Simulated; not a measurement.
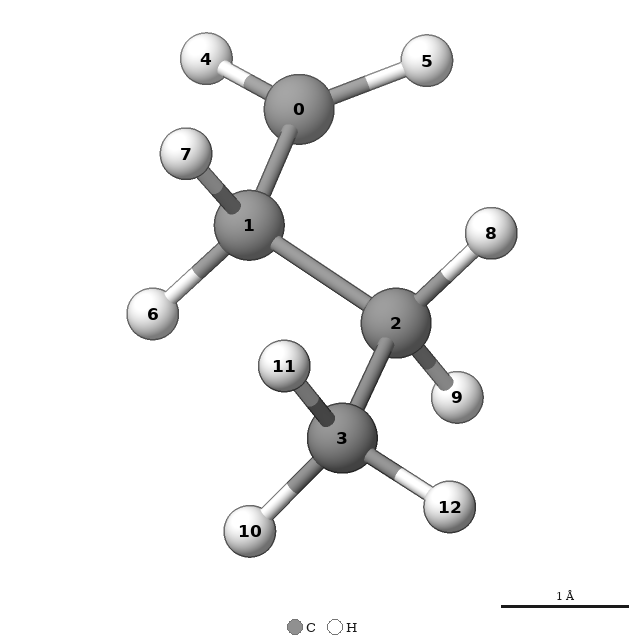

Starting geometry of the run. Atoms are numbered from 0, in the order of the input.

Input file:

```yaml
crystal:
  periodic: [false, false, false]
  atoms:
    - {symbol: C, position_ang: [-1.046403, 1.709672, -0.541572]}
    - {symbol: C, position_ang: [-0.615570, 0.294019, -0.535790]}
    - {symbol: C, position_ang: [0.503005, -0.006391, 0.453133]}
    - {symbol: C, position_ang: [0.905545, -1.470010, 0.463030]}
    - {symbol: H, position_ang: [-1.626092, 2.114481, -1.361511]}
    - {symbol: H, position_ang: [-0.896320, 2.336823, 0.329362]}
    - {symbol: H, position_ang: [-0.306291, -0.007790, -1.545501]}
    - {symbol: H, position_ang: [-1.474174, -0.359885, -0.302116]}
    - {symbol: H, position_ang: [0.180951, 0.296497, 1.455908]}
    - {symbol: H, position_ang: [1.370074, 0.617170, 0.210671]}
    - {symbol: H, position_ang: [1.257251, -1.788860, -0.522345]}
    - {symbol: H, position_ang: [0.060413, -2.109838, 0.732782]}
    - {symbol: H, position_ang: [1.708209, -1.660688, 1.178848]}
basis:
  gaussian: {orbitals: def2-SVP}
magnetization: {spin_polarized: true, initial_magnetization: 1}
hamiltonian: {xc: {name: revPBE}, dispersion: d3bj}
md: {timestep: 2 fs, n_steps: 50, ensemble: nvt_nose_hoover, temperature: 1500, initial_velocities: maxwell_boltzmann, seed: 907}
```

Command:

```sh
dft run in.yaml --threads 4 --pin off --events-out ev --progress --plain --max-ram 10444MiB
```

Output (its end):

```
mean field -4287.27058552 eV, -157.5542880016 hartree, gradient 3.0e-5 eV, S^2 0.753617; 1 other end points of the search recorded, 0 dependent functions left out
the calculation of the forces begins
reference -4287.27062610 eV, -157.5542894929 hartree; 17, 16 occupied and 84, 85 virtual orbitals, 1154 factors
md step    50: t =   100.00 fs  T =   789.8 K  F+E_penalty+E_count = -4287.81834881 eV  E_kin = 1.123045 eV  conserved = -4287.25482930 eV  (31 SCF iters, 5 dispersion substeps)
Total energy: -4287.81838939 eV, -157.5744194224 hartree
Atom 0 at    -1.282319     1.713169    -0.357205 Å, force    -0.383408    -0.160953     1.434001 eV/Å
Atom 1 at    -0.526328     0.499045    -0.676130 Å, force     1.394980    -2.355377     0.272780 eV/Å
Atom 2 at     0.722646    -0.065884     0.179632 Å, force     1.403524    -0.469429    -0.474352 eV/Å
Atom 3 at     0.846211    -1.580068     0.683493 Å, force    -1.464588    -0.661111    -0.312188 eV/Å
Atom 4 at    -1.445847     2.148485    -1.321466 Å, force    -0.952908     1.466564    -0.470973 eV/Å
Atom 5 at    -1.976609     1.842538     0.525776 Å, force     0.633250    -0.000995    -0.712204 eV/Å
Atom 6 at    -0.129660     0.718869    -1.660489 Å, force     0.577912    -0.129424    -0.840804 eV/Å
Atom 7 at    -1.265978    -0.341308    -0.928822 Å, force     0.535350     0.242348     0.562970 eV/Å
Atom 8 at     0.720034     0.244475     1.181589 Å, force    -0.669121     2.155618     1.872227 eV/Å
Atom 9 at     1.833999     0.377665    -0.139103 Å, force    -2.629601    -1.178910     0.105608 eV/Å
Atom 10 at     1.369369    -2.248643    -0.039148 Å, force     0.377146     0.028322     0.573190 eV/Å
Atom 11 at    -0.134737    -2.143261     0.883132 Å, force     0.199924     0.932664    -0.886167 eV/Å
Atom 12 at     1.141005    -1.625297     1.782004 Å, force     0.977537     0.130682    -1.124087 eV/Å
Dipole moment:    -0.060100    -0.066810    -0.013950 e Å
```

The calculation finished and met its thresholds.

Timing: the calculation behind this (13 atoms in its input) took 70 s on 4 threads of Arm Neoverse V1. The host was shared, so the time is rough. The program was a development build.
